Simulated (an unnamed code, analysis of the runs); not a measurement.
# Scatterers in a linear Sn chain, part 6 of 6

Wanted: T(E), conductance and thermopower of the chain with each of a few defects.

unnamed code; DFT PBE, plane waves, PAW; relaxation of a chain's period (the session's first sound run).

So far, conductance of the junction (G₀): step 5 (transmission, 14 atoms, spin none, defect HH set into the chain) 0.360; step 8 (transmission, 12 atoms, spin collinear, defect one Sn replaced by Ti) 0.609.

## 10. The open system, 12 atoms, spin none, defect one atom moved sideways, not relaxed (continued)

Level of this step: DFT PBE, plane waves, PAW; transmission of a junction in a chain (unnamed code).

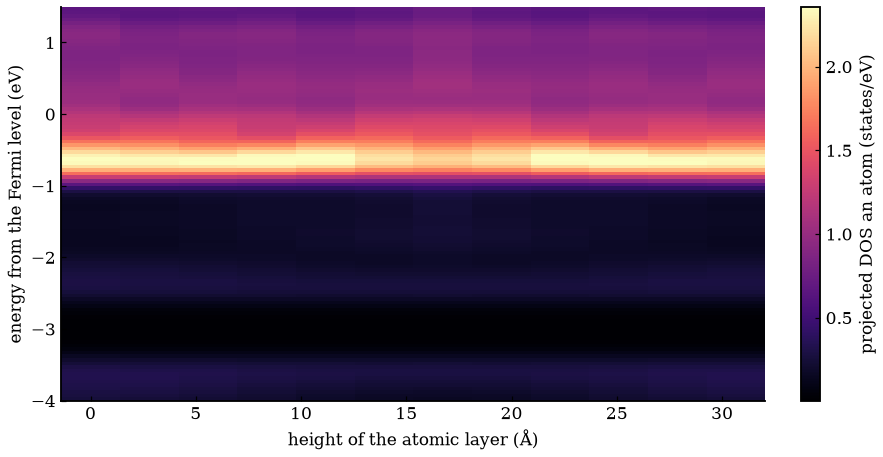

Projected DOS an atom over height of the atomic layer and energy from the Fermi level. Layers: Sn Sn Sn Sn Sn Sn Sn Sn Sn Sn Sn Sn (hydrogen named only where alone); broadened by a Gaussian of 0.15 eV, since few k-points sample the long cell.

The conductance is 2.98 G₀, with 3 channels a spin open in the lead. The lead's Hamiltonian steps by 1.0 meV, which the program lets pass, though it counts in the error estimate.

## 11. Landauer integrals, 12 atoms (run 2)

This step: Landauer integrals over the computed T(E), interpolated linearly between its energies (analysis of the runs above).

This step gave:

```
conductance at 300 K, interpolated from T(E) : 2.980 G₀
thermopower at 300 K                         : -0.1481 μV/K
Lorenz number over L0                        : 0.9991
```

T(E) held rigid; rough near sharp steps of T(E). Table of conductance at 300 K by shift of the leads' level:

```
shift of the leads' level (eV)  conductance at 300 K (G₀)
                         -1.50                      0.991
                         -1.25                      0.987
                         -1.00                      0.975
                         -0.75                       1.72
                         -0.50                       2.88
                         -0.25                       2.95
                          0.00                       2.98
                          0.25                       2.99
                          0.50                       3.00
                          0.75                       3.00
                          1.00                       3.00
                          1.25                       3.00
                          1.50                       2.99
```

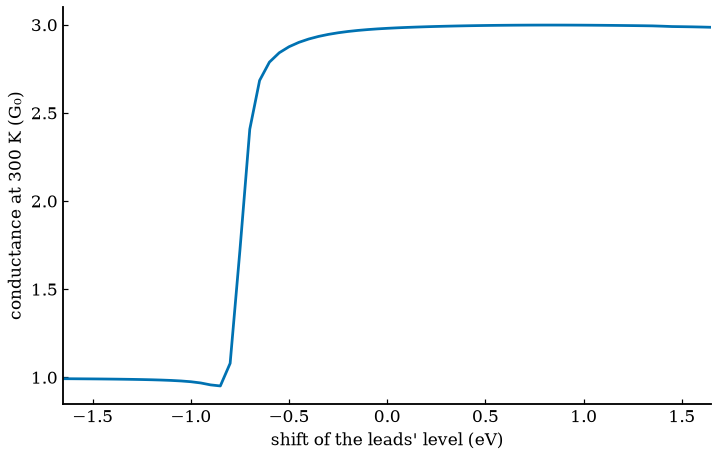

Conductance at 300 K, plotted against shift of the leads' level.

T(E) held rigid; rough near sharp steps of T(E). Thermopower at 300 K against shift of the leads' level:

```
shift of the leads' level (eV)  thermopower at 300 K (μV/K)
                         -1.50                       0.0682
                         -1.25                        0.169
                         -1.00                        0.830
                         -0.75                        -61.1
                         -0.50                        -1.52
                         -0.25                       -0.411
                          0.00                       -0.148
                          0.25                      -0.0737
                          0.50                      -0.0365
                          0.75                     -0.00774
                          1.00                       0.0151
                          1.25                       0.0323
                          1.50                       0.0389
```

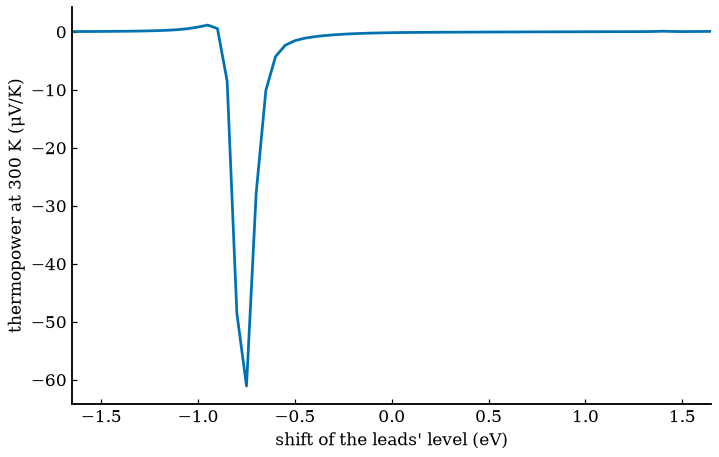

Thermopower at 300 K against shift of the leads' level.

The two levels move by half the bias each and T(E) is held rigid. Current from the zero-bias T(E) against bias:

```
bias (V)  current from the zero-bias T(E) (μA)
   0.000                                     0
   0.100                                  23.1
   0.200                                  46.2
   0.300                                  69.2
   0.400                                  92.3
   0.500                                   115
   0.600                                   138
   0.700                                   161
   0.800                                   184
   0.900                                   207
   1.000                                   230
   1.100                                   253
   1.200                                   275
   1.300                                   297
   1.400                                   319
   1.500                                   339
   1.600                                   356
   1.700                                   371
   1.800                                   386
   1.900                                   402
   2.000                                   417
```

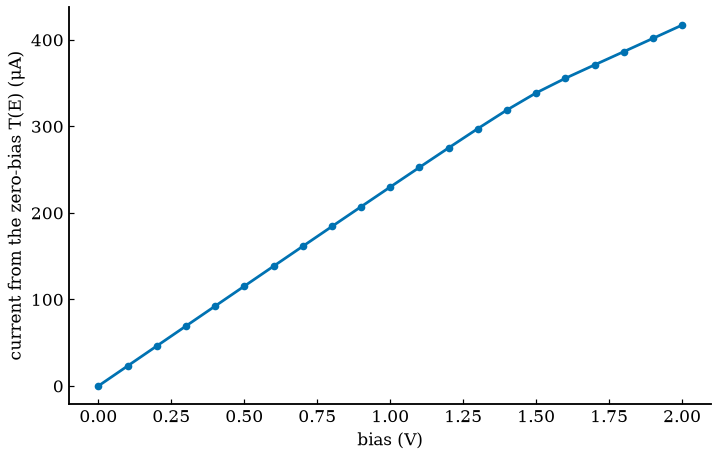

Current from the zero-bias T(E), plotted against bias.

The thermopower is -0.148 μV/K. The Lorenz ratio is 1.00, where the Wiedemann-Franz law gives 1. Moving the level by up to 0.1 eV either way gives -0.22 to -0.11 μV/K.

## 12. Summary of results

* conductance of the perfect wire: 3.00 G₀
* conductance, HH set into the chain: 0.360 G₀
* thermopower, HH set into the chain: -0.202 μV/K
* conductance, one Sn replaced by Ti: 0.609 G₀ (one error term of 89 %, so a rough value at best)
* thermopower, one Sn replaced by Ti: 8.57 μV/K (rough, as the conductance is)
* spin polarisation of T at the Fermi level, one Sn replaced by Ti: 42.4 %
* conductance, one atom moved sideways, not relaxed: 2.98 G₀
* thermopower, one atom moved sideways, not relaxed: -0.148 μV/K

The lowest conductance comes with HH set into the chain (0.360 G₀) and the highest with one atom moved sideways, not relaxed (2.98 G₀). With HH set into the chain, 12 % of the conductance of that run's own lead (3.00 G₀) is left, so it blocks most of the current. With one Sn replaced by Ti, 20 % of the conductance of that run's own lead (3.00 G₀) is left, so it blocks most of the current. With one atom moved sideways, not relaxed, 99 % of the conductance of that run's own lead (3.00 G₀) is left, so it scatters little at the Fermi level. Transport is coherent and elastic here: the atoms are frozen, so scattering by vibrations plays no part. The free region is short: held atoms still bear up to 0.7 eV/Å after a relaxation, and in that cell it isn't centred on the defect. No search over magnetic orders was made; another may lie lower. In 1 run the program finds the step of the lead's Hamiltonian too large, so longer leads may change the transmission. One term of the program's error estimate for a conductance, of a junction or of the perfect wire, reaches 89 % in this session. The lead's cell of one atom keeps the chain straight and evenly spaced; a zigzag or dimerised form may lie lower.

Measured cost of this study's runs, whether or not they are used above (unnamed code, cutoff 420 eV), all on 4 threads of AMD EPYC 9B14 (Zen 4), shared host:

| run | level | formula | atoms | k-mesh | wall time |
| --- | --- | --- | --- | --- | --- |
| cell relaxation | PBE, spin-polarised | Sn | 1 | 1×1×31 | 5.5 s |
| SCF and transmission | PBE | Sn | 1 | 1×1×29 | 6.1 s |
| relaxation of atoms | PBE | Sn6H | 14 | 1×1×2 | 26 s |
| SCF, transmission and DOS | PBE | Sn6H | 14 | 1×1×4 | 34 s |
| relaxation of atoms | PBE, spin-polarised | TiSn11 | 12 | 1×1×2 | 55 s |
| SCF, transmission and DOS | PBE, spin-polarised | TiSn11 | 12 | 1×1×4 | 3.1 min |
| SCF, transmission and DOS | PBE | Sn | 12 | 1×1×4 | 38 s |

[Logs are printed without paths, hosts, clocks, repeated set-up lines and the standing remarks that a program may print on its own settings, such as how far it seeks lower states.]

[Hosts, paths, dates, database ids (printed as entryN), source tags and the programs' standing remarks are cut or masked in the printed files.]
